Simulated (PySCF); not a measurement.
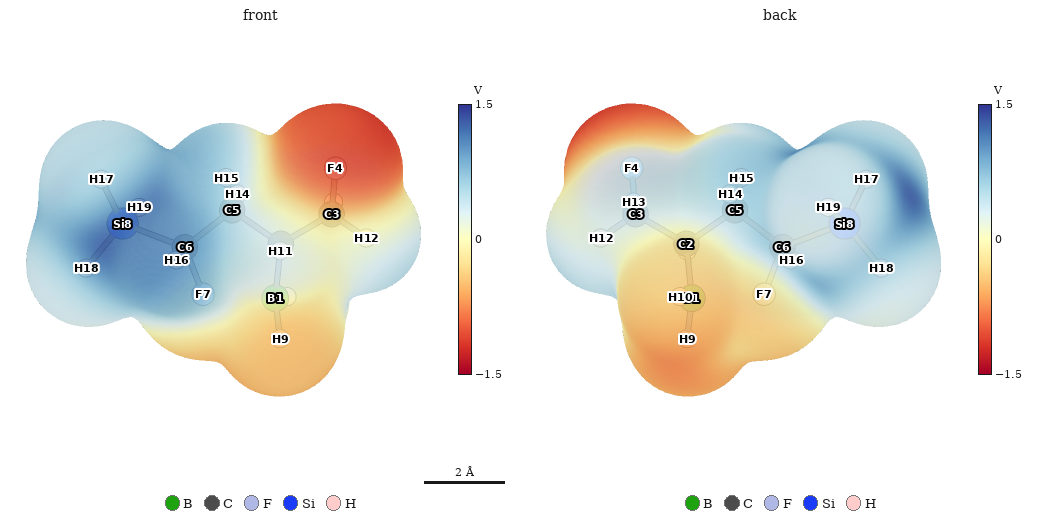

Figure 1: C₄H₁₁BF₂Si. The molecular electrostatic potential painted on the density surface at 0.001 e/bohr³, seen from the front and from behind; the colour scale runs from red (negative) to blue (positive).

Geometry: GFN2-xTB.

Method: PBE0/pcSseg-1, SCF density, gas phase, non-relativistic in PySCF 2.14.0.

```yaml
atoms:
  - { symbol: B, position_ang: [-1.0547, 0.8280, -1.2746] }
  - { symbol: C, position_ang: [-1.2792, 0.0938, 0.1513] }
  - { symbol: C, position_ang: [-2.2801, -1.0443, 0.0709] }
  - { symbol: F, position_ang: [-2.4603, -1.6400, 1.3069] }
  - { symbol: C, position_ang: [0.1029, -0.4214, 0.5827] }
  - { symbol: C, position_ang: [1.0931, 0.6941, 0.3037] }
  - { symbol: F, position_ang: [0.7147, 1.2046, -0.9705] }
  - { symbol: Si, position_ang: [2.9450, 0.1954, 0.2116] }
  - { symbol: H, position_ang: [-1.4879, 1.9078, -1.4238] }
  - { symbol: H, position_ang: [-0.9576, 0.1357, -2.2190] }
  - { symbol: H, position_ang: [-1.6387, 0.7878, 0.9186] }
  - { symbol: H, position_ang: [-3.2634, -0.6838, -0.2445] }
  - { symbol: H, position_ang: [-1.9419, -1.8358, -0.6047] }
  - { symbol: H, position_ang: [0.3614, -1.3015, -0.0113] }
  - { symbol: H, position_ang: [0.1345, -0.6970, 1.6374] }
  - { symbol: H, position_ang: [0.9150, 1.5339, 0.9842] }
  - { symbol: H, position_ang: [3.3542, -0.1699, 1.5659] }
  - { symbol: H, position_ang: [3.6821, 1.3555, -0.2834] }
  - { symbol: H, position_ang: [3.0513, -0.9335, -0.7087] }
```

Q: Where is the surface potential most negative and most positive?

A: The most negative region (about −1.1 V) lies over F4, the most positive (about +1.2 V) over Si8.

Q: What dipole moment does the calculation give?

A: Its dipole moment is 2.82 D.

Run time: the PBE0/pcSseg-1 NMR shielding run behind this (19 atoms in its input) took 2.4 min (wall time) on one thread of AMD EPYC, with a peak memory of 0.87 GiB. The host was shared with other jobs.
